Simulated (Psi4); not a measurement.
**CH6N2 (methylhydrazine) at CCSD(T)/cc-pVDZ**

Aim: the energy change on altering one bond length of CH6N2 (methylhydrazine) at CCSD(T)/cc-pVDZ, from 2 runs. 

Program for the calculation: Psi4 1.11.

2 further runs of the same task are left out: 2 set aside as unsound or not needed.

## 1. The molecule

CH6N2: 9 atoms, total charge 0, spin state singlet. As SMILES, `CNN`. The shape is that of a PBE0-D4/def2-TZVP optimisation. This is one conformer, not always the lowest.

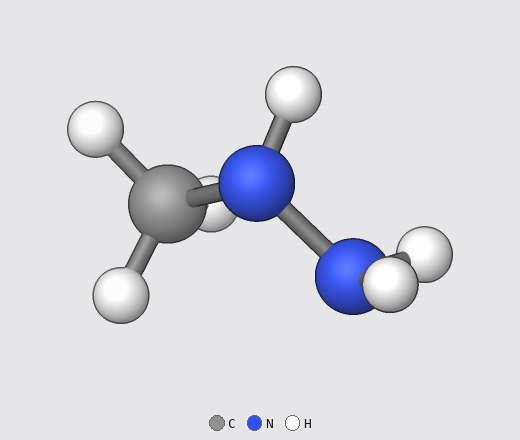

Viewed from a chosen angle; carbon grey, nitrogen blue, hydrogen white.

## 2. A single-point energy at CCSD(T)/cc-pVDZ

run_ase.py reads:

```python
import numpy as np
from ase.calculators.psi4 import Psi4
from ase import Atoms

a = Atoms(['C', 'N', 'N', 'H', 'H', 'H', 'H', 'H', 'H'], positions=[
    [-0.632300, 0.772800, -0.416900],
    [0.617000, 0.174400, -0.007000],
    [0.386900, -0.878100, 0.905200],
    [-1.339400, 0.063700, -0.877000],
    [-0.423200, 1.566400, -1.138500],
    [-1.118900, 1.213000, 0.454700],
    [1.126500, -0.146800, -0.824300],
    [0.164900, -1.755100, 0.439600],
    [1.218500, -1.010300, 1.464200],
])
calc = Psi4(atoms=a, method='ccsd(t)', basis='cc-pVDZ', memory='1600MB', num_threads=1, charge=0, multiplicity=1, label='psi4-calc')
calc.psi4.set_options({'puream': True, 'e_convergence': 1e-09, 'd_convergence': 1e-08, 'scf_type': 'pk', 'num_frozen_docc': 3})
a.calc = calc

print(f'energy: {a.get_potential_energy():.6f} eV')
```

Started as:

```
python run_ase.py
```

psi4-calc.dat:

```text
[...]
  Running in c1 symmetry.
[...]
  Nuclear repulsion =   84.563479744097521
[...]
  Multiplicity = 1
[...]
  Nalpha       = 13
  Nbeta        = 13
[...]
    Number of basis functions: 72
[...]
   @RHF iter   1:  -150.12667532164224   -5.15285e-01   5.40598e-03 ADIIS/DIIS
[...]
   @RHF iter  11:  -150.21866727533245   -1.71099e-11   8.85070e-09 DIIS
[...]
    Orbital Energies [Eh]
    ---------------------
    Doubly Occupied:
       1A    -15.563868     2A    -15.561998     3A    -11.240659
       4A     -1.267958     5A     -1.044037     6A     -0.868864
       7A     -0.684704     8A     -0.663233     9A     -0.594486
      10A     -0.545946    11A     -0.520000    12A     -0.403816
      13A     -0.373505
[...]
  @RHF Final Energy:  -150.21866727533245
   => Energetics <=
    Nuclear Repulsion Energy =             84.5634797440975206
    One-Electron Energy =                -370.8981480357629721
    Two-Electron Energy =                 136.1160010163330298
    Total Energy =                       -150.2186672753324501
[...]
 Multipole Moments:
 ------------------------------------------------------------------------------------
     Multipole            Electronic (a.u.)      Nuclear  (a.u.)        Total (a.u.)
 ------------------------------------------------------------------------------------
 L = 1.  Multiply by 2.5417464519 to convert [e a0] to [Debye]
 Dipole X            :          1.3099031           -1.0950102            0.2148929
 Dipole Y            :         -0.5240293            0.0165727           -0.5074566
 Dipole Z            :          0.7986702           -1.3188372           -0.5201671
 Magnitude           :                                                    0.7578027
[...]
      * MP2 total energy                      = -150.709511388270528
[...]
      * CCSD total energy                     = -150.747831287119737
[...]
      * CCSD(T) total energy                  = -150.761434623531784
```

Standard output:

```text
energy: -4102.427595 eV
```

Run time: 30 s. Hardware: 1 thread of Intel Xeon Platinum 8259CL at 2.50GHz (Skylake/Cascade Lake), shared host; peak memory 0.43 GiB.

## 3. The distorted shape

calc.py reads:

```python
import psi4

psi4.set_memory(1600000000)
psi4.set_num_threads(1)
psi4.set_output_file('ch6n2.out', False)

geom = psi4.geometry("""
0 1
C     -0.521293     1.211327    -0.184086
N      0.728007     0.612927     0.225814
N      0.497907    -0.439573     1.138014
H     -1.228393     0.502227    -0.644186
H     -0.312193     2.004927    -0.905686
H     -1.007893     1.651527     0.687514
H      1.237507     0.291727    -0.591486
H      0.164900    -1.755100     0.439600
H      1.329507    -0.571773     1.697014
symmetry c1
no_reorient
no_com
""")

psi4.set_options({
    'puream': True,
    'e_convergence': 1e-09,
    'd_convergence': 1e-08,
    'scf_type': 'pk',
    'num_frozen_docc': 3,
})

e_tot = psi4.energy('ccsd(t)/cc-pVDZ')
print('E =', round(e_tot, 9))
```

Started as:

```
python calc.py
```

ch6n2.out:

```text
[...]
  Running in c1 symmetry.
[...]
  Nuclear repulsion =   82.793322960441998
[...]
  Multiplicity = 1
[...]
  Nalpha       = 13
  Nbeta        = 13
[...]
    Number of basis functions: 72
[...]
   @RHF iter   1:  -150.01384566315954   -7.03653e-01   5.57435e-03 ADIIS/DIIS
[...]
   @RHF iter  13:  -150.12852629466997   -7.73070e-12   6.79206e-09 DIIS
[...]
    Orbital Energies [Eh]
    ---------------------
    Doubly Occupied:
       1A    -15.611497     2A    -15.582326     3A    -11.246734
       4A     -1.268504     5A     -1.028283     6A     -0.869085
       7A     -0.685835     8A     -0.625827     9A     -0.581672
      10A     -0.529794    11A     -0.520737    12A     -0.409129
      13A     -0.360076
[...]
  @RHF Final Energy:  -150.12852629466997
   => Energetics <=
    Nuclear Repulsion Energy =             82.7933229604419978
    One-Electron Energy =                -367.2047006650756202
    Two-Electron Energy =                 134.2828514099636834
    Total Energy =                       -150.1285262946699675
[...]
 Multipole Moments:
 ------------------------------------------------------------------------------------
     Multipole            Electronic (a.u.)      Nuclear  (a.u.)        Total (a.u.)
 ------------------------------------------------------------------------------------
 L = 1.  Multiply by 2.5417464519 to convert [e a0] to [Debye]
 Dipole X            :        -10.3597794           10.6525279            0.2927485
 Dipole Y            :        -20.2136237           20.0404983           -0.1731254
 Dipole Z            :        -17.7667914           17.2438454           -0.5229460
 Magnitude           :                                                    0.6238162
[...]
      * MP2 total energy                      = -150.635170042434652
[...]
      * CCSD total energy                     = -150.676067776163222
[...]
      * CCSD(T) total energy                  = -150.692894106858972
```

On the terminal:

```text
E = -150.692894107
```

It took 32 s on 1 thread of Intel Xeon Platinum 8259CL at 2.50GHz (Skylake/Cascade Lake), shared host; peak memory 0.41 GiB.

## 4. Outcome

At CCSD(T)/cc-pVDZ, 3 core orbitals frozen:

| quantity | value |
| --- | --- |
| first shape: total energy | -150.76143 Eh |
| first shape: HOMO energy (Hartree–Fock orbitals) | -10.16 eV |
| first shape: LUMO energy (Hartree–Fock orbitals) | 4.95 eV |
| first shape: HOMO–LUMO gap (Hartree–Fock orbitals) | 15.11 eV |
| first shape: correlation energy (3 core orbitals frozen) | -542.8 mEh |
| first shape: (T) correction | -13.60 mEh |
| first shape: T1 diagnostic | 0.007 |
| distorted shape: total energy | -150.69289 Eh |
| distorted shape: HOMO energy (Hartree–Fock orbitals) | -9.80 eV |
| distorted shape: LUMO energy (Hartree–Fock orbitals) | 3.32 eV |
| distorted shape: HOMO–LUMO gap (Hartree–Fock orbitals) | 13.12 eV |
| distorted shape: correlation energy (3 core orbitals frozen) | -564.4 mEh |
| distorted shape: (T) correction | -16.83 mEh |
| distorted shape: T1 diagnostic | 0.012 |
| energy change with the N3–H8 bond stretched from 1.017 to 1.526 Å | 1.865 eV |

What this shows: With the N3–H8 bond stretched from 1.017 to 1.526 Å the energy rises by 1.87 eV (180 kJ/mol). The first shape isn't relaxed at this level, so the change isn't measured from a minimum. The triples (first shape) make up 2.5 % of the correlation energy. The triples (distorted shape) make up 3.0 % of the correlation energy.
